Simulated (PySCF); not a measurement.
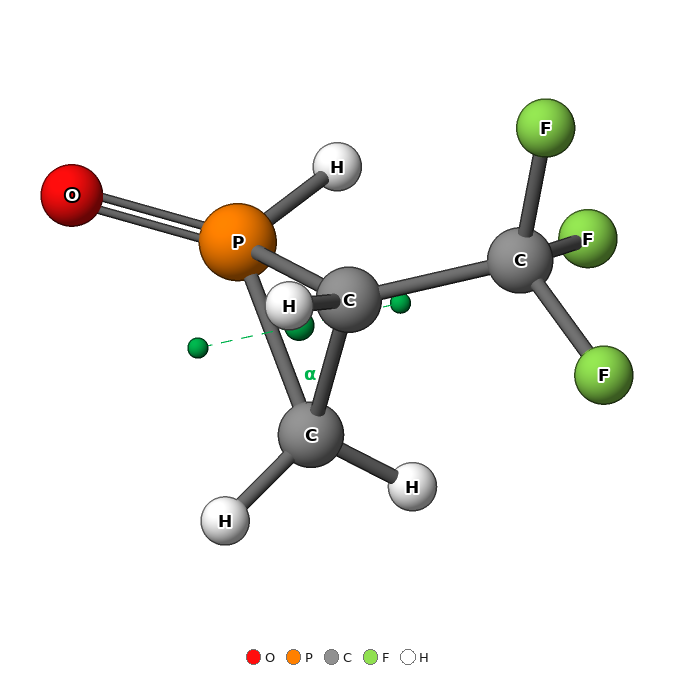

The small points mark where nucleus-independent chemical shifts (NICS) were computed: at the centre of each lettered ring and 1 Å above and below it. Computed geometry: GFN2-xTB optimisation. No frequency run is at hand to confirm it as a minimum. Level of theory: GIAO PBE0/pcSseg-1 NMR shielding, non-relativistic, gas phase (PySCF 2.14.0).

Give NICS(0), NICS(1) and the out-of-plane component NICS(1)zz for each ring (means of the two sides).

| ring | members | NICS(0) | NICS(1) | NICS(1)zz |
| --- | --- | --- | --- | --- |
| α | C2P | −22.6 | −6.7 | −13.6 |

Values in ppm.

The geometry is semi-empirical. Around P such bond lengths and angles can be off by a tenth of an ångström or more and by several degrees, and values that hang on the shape move with them.

Run time: the PBE0/pcSseg-1 NMR shielding run behind this (12 atoms in its input) needed 22 s of wall time on one thread of Arm Neoverse V2, with a peak memory of 0.73 GiB. The host was shared with other jobs, which can slow a run.
